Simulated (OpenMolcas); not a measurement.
# InCl: single-point calculation

InCl, SMILES [Cl][In], computed with CASSCF/ANO-RCC-VDZP, DKH2 (OpenMolcas 26.06).

The geometry comes from this level: PBE0-D4/def2-TZVP.

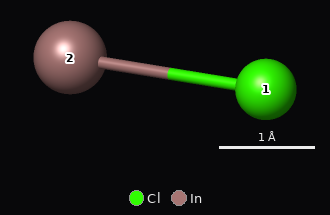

The structure as given in the input (ball-and-stick view, seen at a tilt; atoms are numbered from 1 in the order of the input). Sticks mark near contacts. Bond lengths as drawn: Cl–In 2.41 Å.

Summary:

```json
{"quantity": "outcome", "value": "converged"}
{"quantity": "total energy", "value": "−6338.118963 hartree"}
{"quantity": "CASSCF energy", "value": "−6338.118963 hartree"}
{"quantity": "basis functions", "value": "61"}
{"quantity": "hardware", "value": "1 thread of Arm Neoverse V2, 24 GiB of memory available, shared host"}
{"quantity": "wall time", "value": "6.6 s"}
{"quantity": "peak memory", "value": "0.42 GiB"}
```

Remarks:

Also noted for this run: an active orbital turned away from the chosen space; an active orbital is nearly full or empty.

The input:
```
* ClIn CASSCF
&GATEWAY
Coord
2
angstrom
Cl       0.000000       0.000000      -0.013930
In       0.000000       0.000000       2.399590
Basis = ANO-RCC-VDZP
Group = NoSym
&SEWARD
&RASSCF
FileOrb = $CurrDir/step1.ScfOrb
Spin = 1
Nactel = 6 0 0
Inactive = 30
Ras2 = 6
OrbListing = Nothing
OrbAppear = Compact
```

Launch command:
```bash
export MOLCAS_MEM=1860
pymolcas step2.input > step2.log
```

The program's output:
```
--- Start Module: gateway ---

                                              &GATEWAY

                       available to each process: 1.9 GB of memory, 1 thread

++    Symmetry information:
      ---------------------

                    Character Table for C1

                             E
                    a        1  x, y, xy, Rz, z, xz, Ry, yz, Rx, I
--

++    Basis set information:
      ----------------------

      Basis set label: CL.ANO-RCC...4S3P1D.

      Electronic valence basis set:
      ------------------
      Associated Effective Charge  17.000000 au
      Associated Actual Charge     17.000000 au
      Nuclear Model: Point charge

      Shell  nPrim  nBasis  Cartesian Spherical Contaminant
         s      17       4        X
         p      12       3        X
         d       5       1                 X

      Basis set label: IN.ANO-RCC...6S5P3D1F.

      Electronic valence basis set:
      ------------------
      Associated Effective Charge  49.000000 au
      Associated Actual Charge     49.000000 au
      Nuclear Model: Point charge

      Shell  nPrim  nBasis  Cartesian Spherical Contaminant
         s      22       6        X
         p      19       5        X
         d      13       3                 X
         f       5       1                 X
--

++    Molecular structure info:
      -------------------------

                    ************************************************
                    **** Cartesian Coordinates / bohr, angstrom ****
                    ************************************************

     Center  Label                x              y              z                     x              y              z
        1      CL1              0.000000       0.000000      -0.026324              0.000000       0.000000      -0.013930
        2      IN2              0.000000       0.000000       4.534568              0.000000       0.000000       2.399590
--

            Nuclear Potential Energy            182.63971974 au

--- Stop Module: gateway /rc=_RC_ALL_IS_WELL_ ---

--- Start Module: seward ---

                                              &SEWARD

                       available to each process: 1.9 GB of memory, 1 thread

               SEWARD will generate:
                  Multipole Moment integrals up to order  2
                  Kinetic Energy integrals
                  Nuclear Attraction integrals (point charge)
                  One-Electron Hamiltonian integrals
                  Velocity integrals
                  Relativistic Douglas-Kroll-Hess integrals:
                    - Parametrization         : EXP
                    - DKH order of Hamiltonian: 2
                    - DKH order of Properties : 0
                         - multipole moment operators
                         - electric potential operators
                         - contact operators
                  Orbital angular momentum around (  0.0000   0.0000   3.4704 )
                  Velocity quadrupole around (  0.0000   0.0000   3.4704 )
                  Atomic mean-field integrals
                  Two-Electron Repulsion integrals

                   Integrals are discarded if absolute value <: 1.00E-14
                   Integral cutoff threshold is set to       <: 1.00E-16

            Nuclear Potential Energy            182.63971974 au

      Basis set specifications :
      Symmetry species         a
      Basis functions           61

--- Stop Module: seward /rc=_RC_ALL_IS_WELL_ ---
--- Module seward spent 3 seconds ---

--- Start Module: rasscf ---

                                              &RASSCF

                       available to each process: 1.9 GB of memory, 1 thread

      Header of the ONEINT file:
      --------------------------

      OrdInt status: non-squared

      Cartesian coordinates in angstrom:
      -----------------------------------------------------
      No.  Label        X            Y            Z
      -----------------------------------------------------
       1   CL1        0.00000000   0.00000000  -0.01393000
       2   IN2        0.00000000   0.00000000   2.39959000
      -----------------------------------------------------
      Nuclear repulsion energy =  182.63971974

++    Wave function specifications:
      -----------------------------

      Number of closed shell electrons          60
      Number of electrons in active shells       6
      Max number of holes in RAS1 space          0
      Max nr of electrons in RAS3 space          0
      Number of inactive orbitals               30
      Number of active orbitals                  6
      Number of secondary orbitals              25
      Spin quantum number                      0.0
      State symmetry                             1
--

++    Orbital specifications:
      -----------------------

      Symmetry species                           1
                                                 a
      Frozen orbitals                            0
      Inactive orbitals                         30
      Active orbitals                            6
      RAS1 orbitals                              0
      RAS2 orbitals                              6
      RAS3 orbitals                              0
      Secondary orbitals                        25
      Deleted orbitals                           0
      Number of basis functions                 61
--

++    CI expansion specifications:
      ----------------------------

      Number of CSFs                           175
      Number of spin combinations              210
      Number of determinants                   400
      Number of root(s) required                 1
      Root chosen for geometry opt.              1
      CI root used                               1

      highest root included in the CI            1
      max. size of the explicit Hamiltonian    175
--

++    Optimization specifications:
      ----------------------------

      RASSCF algorithm: Conventional
      Maximum number of macro iterations       200
      Maximum number of SX iterations          100
      Threshold for RASSCF energy            1.000E-08
      Threshold for max MO rotation          1.000E-01
      Threshold for max BLB element          1.000E-04
      Level shift parameter                  5.000E-01
      Make Quasi-Newton update
--

      The MO-coefficients are taken from the file:
      step1.ScfOrb
      Title: SCF orbitals

      Total molecular charge    0.00

      ************************************************************************************************************************
      *                                            Wave function control section                                             *
      ************************************************************************************************************************

                                         RASSCF iterations: Energy and convergence statistics
                                         ----------------------------------------------------

          iter iter root      energy       change     param      element    value   shift minimum  type update hh:mm:ss
 Nr of preliminary CI iterations:   1
      Total energies have been shifted. Add                -6000.00 au
        1   1    8    1  -338.10297880    0.00E+00  -3.10E-01*  30  33 1  7.92E-03*  0.00   0.00    SX    NO    0:00:00
        2   1    9    1  -338.11334565   -1.04E-02*  7.50E-02   30  33 1  5.29E-03*  0.00   0.00    SX    NO    0:00:00
        3   1    9    1  -338.11534142   -2.00E-03* -6.21E-02   30  33 1  4.07E-03*  0.00   0.00    SX    NO    0:00:00
        4   1    8    1  -338.11632679   -9.85E-04*  7.73E-02   30  33 1  2.89E-03*  0.00   0.00    SX    NO    0:00:00
        5   1    8    1  -338.11685137   -5.25E-04*  8.30E-02   30  33 1  1.91E-03*  0.00   2.50    LS   YES    0:00:00
        6   1    8    1  -338.11720677   -3.55E-04*  1.66E-01*  28  34 1 -2.09E-03*  0.00   1.91    QN   YES    0:00:00
        7   1    8    1  -338.11751131   -3.05E-04*  2.61E-01*  28  34 1 -2.06E-03*  0.00   2.50    QN   YES    0:00:00
        8   1    9    1  -338.11790294   -3.92E-04*  2.86E-01*  28  34 1 -2.61E-03*  0.00   2.50    QN   YES    0:00:00
        9   1    9    1  -338.11827308   -3.70E-04*  2.40E-01*  28  34 1 -2.79E-03*  0.00   2.13    QN   YES    0:00:00
       10   1    9    1  -338.11852876   -2.56E-04* -1.79E-01*  27  35 1 -2.24E-03*  0.00   1.88    QN   YES    0:00:00
       11   1    9    1  -338.11870880   -1.80E-04* -1.16E-01*  30  33 1 -1.73E-03*  0.00   1.83    QN   YES    0:00:00
       12   1    8    1  -338.11885987   -1.51E-04* -7.67E-02   30  36 1  1.21E-03*  0.00   1.85    LS   YES    0:00:00
       13   1    8    1  -338.11889961   -3.97E-05*  3.74E-02   30  36 1  1.14E-03*  0.00   1.29    QN   YES    0:00:00
       14   1    8    1  -338.11895196   -5.23E-05*  1.45E-02   27  60 1 -6.59E-04*  0.00   1.41    LS   YES    0:00:00
       15   1    7    1  -338.11895674   -4.78E-06* -3.72E-03   27  60 1 -5.37E-04*  0.00   1.05    QN   YES    0:00:00
       16   1    7    1  -338.11896140   -4.66E-06* -1.93E-03   32  52 1 -1.61E-04*  0.00   1.52    LS   YES    0:00:00
       17   1    7    1  -338.11896205   -6.53E-07* -3.04E-03   32  52 1 -2.31E-04*  0.00   1.04    QN   YES    0:00:00
       18   1    6    1  -338.11896260   -5.48E-07* -4.73E-03   32  52 1  1.19E-04*  0.00   1.52    QN   YES    0:00:00
       19   1    6    1  -338.11896298   -3.76E-07*  2.56E-03   31  60 1 -7.15E-05   0.00   1.37    QN   YES    0:00:00
       20   1    6    1  -338.11896309   -1.08E-07* -9.98E-04   27  60 1 -3.92E-05   0.00   1.44    QN   YES    0:00:00
       21   1    6    1  -338.11896312   -3.20E-08* -2.10E-04   31  60 1  2.26E-05   0.00   1.25    QN   YES    0:00:00
       22   1    5    1  -338.11896312   -5.24E-09  -1.64E-04   32  59 1 -6.10E-06   0.00   1.30    QN   YES    0:00:00
      Convergence after 22 iterations
       23   1    5    1  -338.11896312   -9.51E-10  -1.64E-04   25  57 1 -4.50E-06   0.00   1.30    QN   YES    0:00:00

      ************************************************************************************************************************
                                                      Wave function printout:
                       occupation of active orbitals, and spin coupling of open shells (u,d: Spin up or down)
      ************************************************************************************************************************

      Note: transformation to natural orbitals
      has been made, which may change the order of the CSFs.

      printout of CI-coefficients larger than  0.05 for root  1
      energy=   -6338.118963
      conf/sym  111111     Coeff  Weight
             1  222000  -0.98072 0.96182
            11  220200   0.12787 0.01635
            13  220020   0.12787 0.01635
            16  220002   0.05297 0.00281

      Natural orbitals and occupation numbers for root  1
      sym 1:   1.998494   1.998494   1.926619   0.034082   0.034082   0.008230

      ************************************************************************************************************************
      *                                                    Final results                                                     *
      ************************************************************************************************************************

++    Final optimization conditions:
      ------------------------------

      Average CI energy                           -6338.11896312
      RASSCF energy for state  1                  -6338.11896312
      Super-CI energy                                -0.00000000
      RASSCF energy change                           -0.00000000
      Max change in MO coefficients               1.641E-04
      Max non-diagonal density matrix element    -1.642E-04
      Maximum BLB matrix element                 -4.497E-06
      (orbital pair  25,  57 in symmetry   1)
      Norm of electronic gradient            1.732E-05
--

      Final state energy(ies):
      ------------------------

::    RASSCF root number  1 Total energy:  -6338.11896312
      Von Neumann Entropy (Root   1) =  0.28696

      Mulliken population analysis for root number:  1
      -----------------------------------------------

++    Molecular charges:
      ------------------

      Mulliken charges per centre
      ---------------------------

                CL1     IN2
      Total   17.6642 48.3358

      N-E     -0.6642  0.6642

      Total electronic charge=   66.000000

      Total            charge=   -0.000000
--

      Expectation values of various properties for root number:  1
      -----------------------------------------------------------

++    Molecular properties:
      ---------------------

      Charge (e):
                      =   -0.0000
      Dipole Moment (debye):
      Origin of the operator (angstrom)=    0.0000    0.0000    1.8365
                   X= -3.4859E-12               Y=  7.0367E-12               Z=  4.4440E+00           Total=  4.4440E+00
      Quadrupole Moment (debye*angstrom):
      Origin of the operator (angstrom)=    0.0000    0.0000    1.8365
                  XX= -3.5383E+01              XY= -2.2957E-11              XZ=  7.9565E-12              YY= -3.5383E+01
                  YZ= -1.4570E-11              ZZ= -4.6886E+01
      In traceless form (debye*angstrom)
                  XX=  5.7516E+00              XY= -3.4436E-11              XZ=  1.1935E-11              YY=  5.7516E+00
                  YZ= -2.1855E-11              ZZ= -1.1503E+01
--

      LoProp population analysis for root number:  1
      -----------------------------------------------

++    LoProp analysis:
      ----------------

++    Static properties:
      ------------------

      LoProp Charges per center

                   CL1      IN2
      Nuclear     17.0000  49.0000
      Electronic -17.5058 -48.4942

      Total       -0.5058   0.5058
--

      Natural Bond Order analysis for root number:  1

++    Natural Bond Order analysis
      ---------------------------
      Based on LoProp computed density
      -------------------------------------------------------------------------------------
      Atom A       Atom B       Bond Order
      -------------------------------------------------------------------------------------
      NBO located      1.016 non-bonded electrons on atom CL1
      NBO located      1.000 non-bonded electrons on atom CL1
      NBO located      1.000 non-bonded electrons on atom CL1
      NBO located      1.000 non-bonded electrons on atom CL1
      NBO located      1.004 non-bonded electrons on atom CL1
      NBO located      1.004 non-bonded electrons on atom CL1
      NBO located      1.000 non-bonded electrons on atom CL1
      NBO located      1.000 non-bonded electrons on atom CL1
      NBO located      0.990 non-bonded electrons on atom IN2
      NBO located      0.996 non-bonded electrons on atom IN2
      NBO located      0.997 non-bonded electrons on atom IN2
      NBO located      0.998 non-bonded electrons on atom IN2
      NBO located      0.998 non-bonded electrons on atom IN2
      NBO located      1.000 non-bonded electrons on atom IN2
      NBO located      1.000 non-bonded electrons on atom IN2
      NBO located      1.000 non-bonded electrons on atom IN2
      NBO located      1.000 non-bonded electrons on atom IN2
      NBO located      1.000 non-bonded electrons on atom IN2
      NBO located      1.000 non-bonded electrons on atom IN2
      NBO located      1.000 non-bonded electrons on atom IN2
      NBO located      1.000 non-bonded electrons on atom IN2
      NBO located      1.000 non-bonded electrons on atom IN2
      NBO located      1.000 non-bonded electrons on atom IN2
      NBO located      1.000 non-bonded electrons on atom IN2
      NBO located      1.000 non-bonded electrons on atom IN2
      NBO located      1.000 non-bonded electrons on atom IN2
      NBO located      1.000 non-bonded electrons on atom IN2
      NBO located      1.000 non-bonded electrons on atom IN2
      NBO located      1.000 non-bonded electrons on atom IN2
      NBO located      1.000 non-bonded electrons on atom IN2
      NBO located      1.000 non-bonded electrons on atom IN2
      The remaining    1.999 electrons are to be considered as diffuse
--

--

      Average orbitals are written to the RASORB file
      Natural orbitals for root   1 are written to the RASORB.1 file
      Spin density orbitals for root   1 are written to the SPDORB.1 file

--- Stop Module: rasscf /rc=_RC_ALL_IS_WELL_ ---
--- Module rasscf spent 2 seconds ---

.##################.
.# Happy landing! #.
.##################.

    Timing: Wall=6.26 User=5.65 System=0.60
```
